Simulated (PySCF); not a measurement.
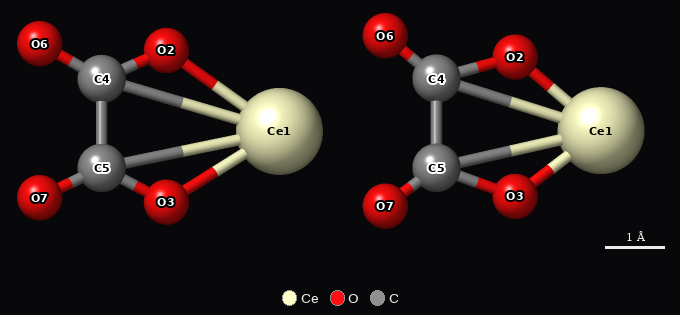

Two geometries of CeC$_{2}$O$_{4}$ (charge +2), drawn at one scale. One is the start of a relaxation, the other its converged end. Style: ball-and-stick. Shown at a tilt.

Method: PySCF, RKS PBE0, Ce lcecp-2-SVP with ECP46, O def2-SVP, C def2-SVP; non-relativistic Hamiltonian with scalar-relativistic core potentials; density fitting. Set-up: symmetry kept (C2v).

Which one is relaxed?

The right one is the relaxed one. The atom that moves furthest after the best rigid fit is Ce1 (0.33 Å). By element the largest moves are Ce 0.33 Å, O 0.19 Å, C 0.09 Å. Some distances before and after: Ce1–O2 2.408 → 1.954 Å, Ce1–C4 3.252 → 3.026 Å, O2–C4 1.275 → 1.465 Å, C4–O6 1.239 → 1.154 Å. Bond angles that change, for instance: C5–C4–O6 117.4° → 128.1°, O2–Ce1–O3 67.1° → 77.4°, Ce1–C4–O6 166.5° → 156.9°. Over 8 geometry steps the energy falls by 3.838 eV. Largest force component: 6.6 eV/Å at the start, 0.0073 eV/Å at the end.

The PySCF run behind this (7 atoms in its input) took 53 s on 2 threads of Arm Neoverse V1. The host was shared with other jobs, which can slow a run.
